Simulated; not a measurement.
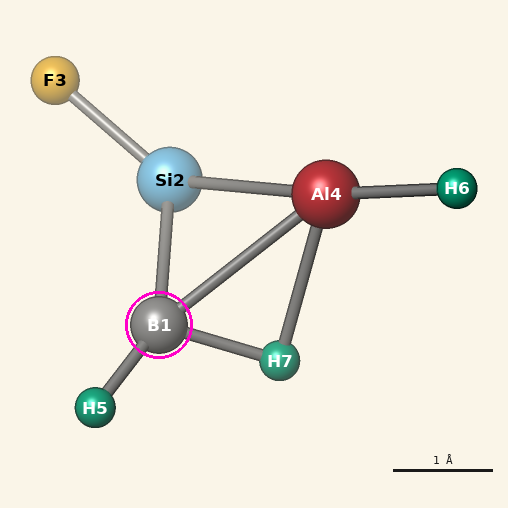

Orthographic view. Distant atoms are faded towards the background colour. Computed geometry: PBE0-D4/def2-TZVP optimisation. No frequency run is at hand to confirm it as a minimum.

Which atoms are bonded to the circled atom?

The circled atom is B1; it is bonded to Si2, Al4, H5, H7.

Which two atoms are farthest apart in space?

F3 and H6, 5.14 Å.

Which atom is nearest the viewer?

H6, 1.4 Å in front of the mean position.

Of B1 and Si2, which is nearer the viewer?

B1; the bond to Si2 points away from the viewer, so it looks shorter than its 1.90 Å.

Cost: the PBE0-D4/def2-TZVP run behind this (7 atoms in its input) took 13 s of wall time on 2 threads of Intel Xeon 6975P-C. The host was shared with other jobs. The program was a development build.
